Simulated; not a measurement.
## Single-point calculation of HfC

The run: single-point calculation of HfC (Fm-3m, 2 atoms in the cell). Method and program: DFT PBE, scalar-relativistic, plane waves, PAW, no spin polarisation.

The structure was built on a prototype by a generator; it need not be a known phase. Figures and captions count atoms from 1; the log counts them from 0 in places.

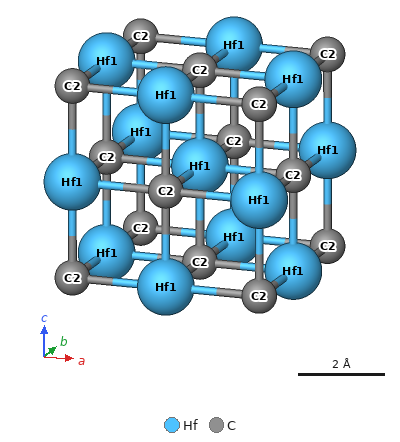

*The structure as given in the input (ball-and-stick view of the cell 4 times as large as that of the calculation, set on its symmetry axes, seen slightly off an axis; atoms are numbered from 1 in the order of the input).*

Near neighbours in the crystal (not all of them lie inside the picture): Hf has 6 C at 2.33 Å; C has 6 Hf at 2.33 Å.

**Input file**
```yaml
crystal:
  lattice:
    - [0.0, 2.3250013489, 2.3250013489]
    - [2.3250013489, 0.0, 2.3250013489]
    - [2.3250013489, 2.3250013489, 0.0]
  atoms:
    - { symbol: Hf, position: [0.5, 0.5, 0.5] }
    - { symbol: C, position: [0.0, 0.0, 0.0] }
basis:
  ecutwfc: 420
kpoints:
  mp_grid: { grid: [6, 6, 6] }
hamiltonian:
  xc: pbe
scf:
  occupations: { method: gaussian, width: 0.1 }
output:
  forces: true
  stress: true
  eigenvalues: true
```

Hardware: 2 threads of Arm Neoverse V1, 24 GiB of memory available, shared host.

Run as:
```bash
dft run input.yaml --threads 2 --pin off --max-ram 5632MiB --backend cpu --events-out ev --progress --plain --runs-dir out
```

**Log**
```
Engine: dft, aarch64-unknown-linux-gnu
Pseudopotentials: kind: paw
Pseudopotential: Hf, paw, valence charge 26, recommended cutoff 420 eV (normal), Hf.paw
Pseudopotential: C, paw, valence charge 4, recommended cutoff 420 eV (normal), C.paw
Functional definition: PBE
  parameter kappa = 0.804
  parameter beta = 0.06672455060314922
  exchange = pbe_x(kappa = kappa, mu = beta*pi^2/3)
  correlation = pbe_c(beta = beta)
Crystal: 2 atoms, lattice volume = 25.136 Å³
Basis set: ecut = 420 eV, 531 PW (Γ), exchange–correlation on 48×48×48 points (8 copies of the dense FFT grid, shifted against one another)
Bands: 19, of which v1, the nominal top of the filled ones, is band 15 counted from 1 (14 counted from 0)
Symmetry: 48 space group operations
Space group: Fm-3m (ITA 225), of the structure as read, at distance tolerance 2.9e-5 Å
k-points: 16 of 216
Non-local potential: Hf, projectors of the file, l = 0: 3, l = 1: 2, l = 2: 2, l = 3: 3
Non-local potential: C, projectors of the file, l = 0: 2, l = 1: 2, l = 2: 1
PAW form: soft (Blöchl's): semilocal exchange-correlation on the pseudo side does not see the compensation charge
PAW one-centre angular grid: Hf, 590 points (default); XC on 64 Gauss nodes
PAW one-centre angular grid: C, 110 points (default); XC on 64 Gauss nodes
Initial density: superposition of atomic densities (neutral atoms: chi_scale 0, normalization atom), corrected by the library's trained network
Initial wavefunctions: pseudopotential atomic-orbital guess
Functional: x = pbe(κ = 0.804, μ = 0.2195149727645171), c = pbe(β = 0.06672455060314922)
SCF iter   1: F=—  HF=-15974.129717 eV  |F-HF|=—  |Δ(HF+E_count)|=         —  Δρ=2.40e-3  dr2=1.79e-3  ethr=1.77e-3  ⟨swp⟩=4.9  Hψ=1233  notcnv=0
preconditioner: auto → none  [insulator: Δε(μ)=0.139 eV  Ē_g=18.164 eV  σ=0.100 eV  W_gap=0.66  n_scr=14 (ndim 8)  ℏωp=39.2 eV  f_vac=0.000  D(μ)=0.54/eV (n_scr^D=0)  ε∞_Penn≈5.7]
SCF iter   2: F=—  HF=-15974.129298 eV  |F-HF|=—  |Δ(HF+E_count)|=   4.19e-4  Δρ=8.04e-4  dr2=1.38e-4  ethr=5.96e-6  ⟨swp⟩=2.3  Hψ=635  notcnv=0
SCF iter   3: F=—  HF=-15974.129297 eV  |F-HF|=—  |Δ(HF+E_count)|=   1.23e-6  Δρ=2.77e-4  dr2=7.31e-6  ethr=4.60e-7  ⟨swp⟩=2.2  Hψ=557  notcnv=0
SCF iter   4: F=—  HF=-15974.129289 eV  |F-HF|=—  |Δ(HF+E_count)|=   8.14e-6  Δρ=1.26e-4  dr2=1.32e-6  ethr=2.44e-8  ⟨swp⟩=2.2  Hψ=562  notcnv=0
iter 5 did not close the SCF: its close was put off for the readings that it lacked (scf_convergence_deferred on its scf_iter line)
SCF iter   5: F=-15974.129290 eV  HF=-15974.129290 eV  |F-HF|=4.55e-8  |Δ(HF+E_count)|=   7.50e-7  Δρ=1.48e-5  dr2=1.97e-8  ethr=4.41e-9  ⟨swp⟩=2.9  Hψ=532  notcnv=0
SCF iter   6: F=-15974.129290 eV  HF=-15974.129290 eV  |F-HF|=5.20e-9  |Δ(HF+E_count)|=   6.55e-9  Δρ=3.48e-6  dr2=1.40e-9  ethr=6.58e-11  ⟨swp⟩=4.1  Hψ=1450  notcnv=0
SCF 1 converged in 6 iterations: F = -15974.129290 eV  dr2 = 1.40e-9
  greatest PAW one-centre occupation: 0.998 electrons in one spin orbital (limit 2), on the Hf atom at site 0 (counted from 0), in its partial waves of l = 0
```

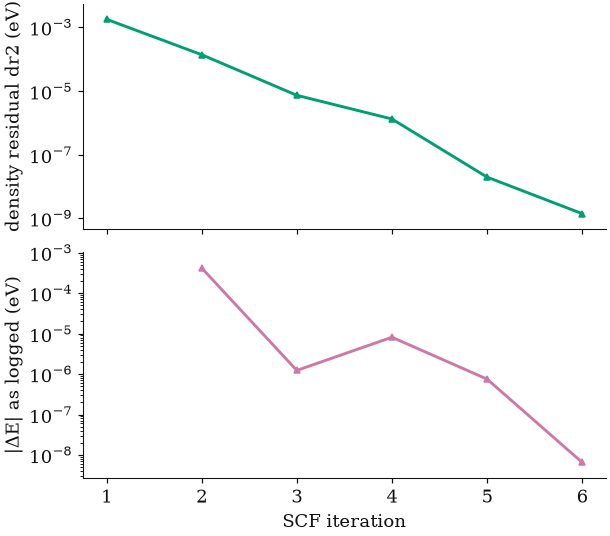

*Convergence of the self-consistent field: density residual dr2 and size of the energy change against the SCF iteration.*

The residual falls at every step.

```
SCF converged after 6 iterations
Free energy (F): -15974.129290 eV
Harris-Foulkes:  -15974.129290 eV  (|F-HF|=5.20e-9)
Internal energy: -15974.126712 eV  (E = F + TS)
E sigma→0 (E₀):  -15974.128001 eV
Entropy (-TS):   -0.002578 eV (-1.289 meV/atom)
Fermi energy:    20.001513 eV
--- Per-component energies (eV) ---
  E_band       = 111.728754
  E_kinetic    = 511.459747
  E_local      = -4987.018585  (includes V_loc(G=0)·N_el)
  E_nonlocal   = -1216.967464
  E_hartree    = 2357.481686
  E_xc         = -348.950083
  E_vxc        = -326.993571  (∫ρ·V_xc dr)
  E_paw        = -7026.694603  (= ΣΔE_a)
  E_vpaw       = 1416.286171  (= ΣTr[D̂ρ^β])
  E_aug_tail   = 0.000006  (compensation charges beyond the density's cutoff)
  E_ewald      = -5263.437417
  E_smearing   = -0.002578  (= −TS)
  E_closure    = 0.000000  (closes the sum)
  Σ components = -15974.129290   (vs F -15974.129290, Δ=0.00e0)
--- Forces (eV/Å), atoms counted from 1 ---
  atom   1  Hf     0.00000000    -0.00000000     0.00000000
  atom   2  C     -0.00000000     0.00000000    -0.00000000
  max |Σ_I F_I| component: 7.76e-29 eV/Å
--- Stress (GPa, compression-positive) ---
        0.275598      -0.000000       0.000000
        0.000000       0.275598       0.000000
        0.000000       0.000000       0.275598
  P = ⅓ Tr σ = 0.2756 GPa (2.756 kbar)
--- Band table (eV; the first three rows and the last of 16) ---
  k-point 0: bands = ["-41.0028", "-9.4574", "-9.4574", "-9.4574", "7.8049", "9.0348", "9.0438", "9.0438", "9.0438", "9.1244", "9.1244", "9.1244", "21.1823", "21.1823", "21.1823", "21.4891", "21.4891", "21.4891", "23.4901"]
  k-point 1: bands = ["-40.9927", "-9.6353", "-9.4747", "-9.4747", "8.4348", "9.0444", "9.0591", "9.0591", "9.0819", "9.1106", "9.1106", "9.1250", "18.6019", "19.3099", "19.3099", "22.3571", "22.3571", "22.6616", "25.8917"]
  k-point 2: bands = ["-40.9725", "-9.9730", "-9.5089", "-9.5089", "8.9339", "9.0669", "9.0777", "9.0777", "9.0992", "9.0992", "9.1262", "10.2472", "15.7388", "17.6869", "17.6869", "23.8243", "24.1158", "24.1158", "29.0744"]
  k-point 15: bands = ["-40.9489", "-9.9621", "-9.7816", "-9.6989", "9.0359", "9.0686", "9.0717", "9.0717", "9.0930", "9.0999", "9.1000", "10.2947", "17.3949", "17.5906", "17.7652", "22.1416", "25.3686", "26.8425", "26.8669"]
```

**Summary**

- outcome: converged
- space group (tolerance 0.01 Å): Fm-3m (225)
- electrons treated: 30
- free energy: −15974.1293 eV
- Fermi energy: 20.002 eV
- gap on the k-point mesh: none (metallic)
- pressure: 0.28 GPa
- largest force (length of the vector): under 0.001 eV/Å
- wall time: 1.1 s (CPU time 1.4 s)
- peak memory: 0.28 GiB

**Notes**

Spin–orbit coupling is left out, which matters for Hf.
